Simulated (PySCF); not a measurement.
# C$_{2}$H$_{10}$O$_{2}$SSi$_{2}$: what the fields show

```json
{"atom": "C", "x (Å)": "-0.5489", "y (Å)": "2.9874", "z (Å)": "0.4330"}
{"atom": "O", "x (Å)": "0.2413", "y (Å)": "1.8927", "z (Å)": "0.0681"}
{"atom": "Si", "x (Å)": "-0.2396", "y (Å)": "0.4238", "z (Å)": "-0.3773"}
{"atom": "O", "x (Å)": "1.0592", "y (Å)": "-0.5191", "z (Å)": "-0.3784"}
{"atom": "Si", "x (Å)": "2.3913", "y (Å)": "-1.1818", "z (Å)": "0.2764"}
{"atom": "S", "x (Å)": "-1.6786", "y (Å)": "-0.3037", "z (Å)": "1.0286"}
{"atom": "C", "x (Å)": "-1.6062", "y (Å)": "-2.0838", "z (Å)": "0.6605"}
{"atom": "H", "x (Å)": "0.0902", "y (Å)": "3.7011", "z (Å)": "0.9529"}
{"atom": "H", "x (Å)": "-1.3638", "y (Å)": "2.6778", "z (Å)": "1.0899"}
{"atom": "H", "x (Å)": "-0.9708", "y (Å)": "3.4587", "z (Å)": "-0.4573"}
{"atom": "H", "x (Å)": "-0.7580", "y (Å)": "0.3439", "z (Å)": "-1.7329"}
{"atom": "H", "x (Å)": "2.1018", "y (Å)": "-2.6175", "z (Å)": "0.2777"}
{"atom": "H", "x (Å)": "3.4749", "y (Å)": "-0.8181", "z (Å)": "-0.6291"}
{"atom": "H", "x (Å)": "2.5929", "y (Å)": "-0.6791", "z (Å)": "1.6325"}
{"atom": "H", "x (Å)": "-2.1932", "y (Å)": "-2.5895", "z (Å)": "1.4192"}
{"atom": "H", "x (Å)": "-2.0266", "y (Å)": "-2.2680", "z (Å)": "-0.3227"}
{"atom": "H", "x (Å)": "-0.5727", "y (Å)": "-2.4128", "z (Å)": "0.6985"}
```

Geometry: GFN2-xTB.

Computed with CAM-B3LYP/def2-SVPD, SCF density, gas phase in PySCF 2.14.0.

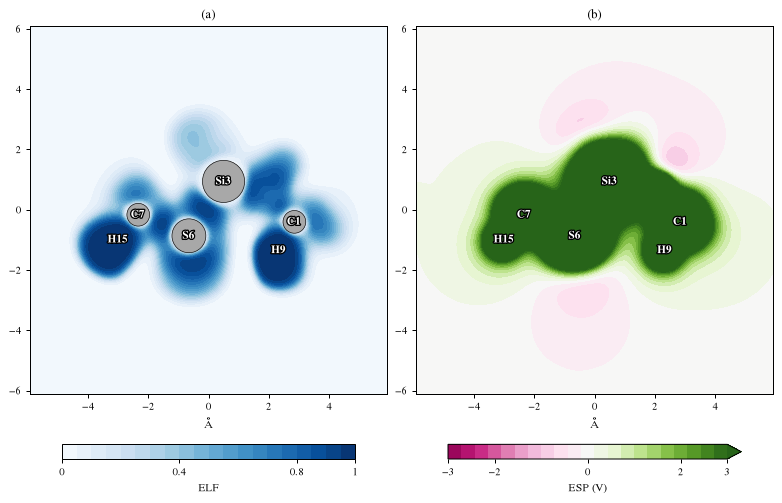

Figure 1. (a) electron localisation function; (b) molecular electrostatic potential on the plane of atoms Si3, S6 and C7. Grey discs cover the atomic cores in the ELF map.

What does the map show?

- Atoms in the plane: C, Si, S and H.
- C–S (1.82 Å): the ELF peaks at about 0.90 between the atoms, as expected for a shared electron pair.
- Si–S (2.14 Å): the ELF peaks at about 0.95 between the atoms, as expected for a shared electron pair.
- C–H (1.08 Å): the ELF climbs to about 1 towards the hydrogen, as it does in any bond to H (an ordinary covalent bond to hydrogen).
- The ELF also peaks beside S6 and O2, away from the bonds: lone-pair regions.
- In this plane, outside the dense part of the molecule, the potential is most negative (−1.0 V) near O2, which lies off the plane.

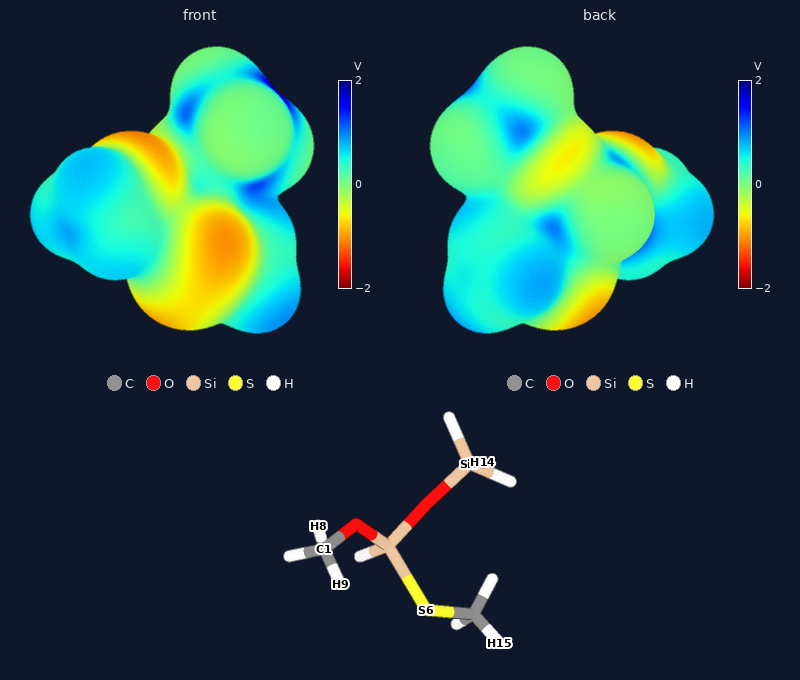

Figure 2. The molecular electrostatic potential painted on the density surface at 0.002 e/bohr³, seen from the front and from behind; red is negative and blue positive. The bare structure is drawn below in the same view.

Which sites attract a positive test charge, and which a negative one?

A positive charge is drawn to the negative regions and a negative charge to the positive ones. The most negative region (about −1.1 V, or −25 kcal/mol for a unit charge) lies over O2 and S6, the most positive (about +1.6 V, or +37 kcal/mol for a unit charge) over Si5.

The TDDFT CAM-B3LYP/def2-SVPD run behind this (17 atoms in its input) took 2.9 min on one thread of Intel Xeon at 2.5 GHz, with a peak memory of 1.2 GiB. The host was shared, so the time is rough.
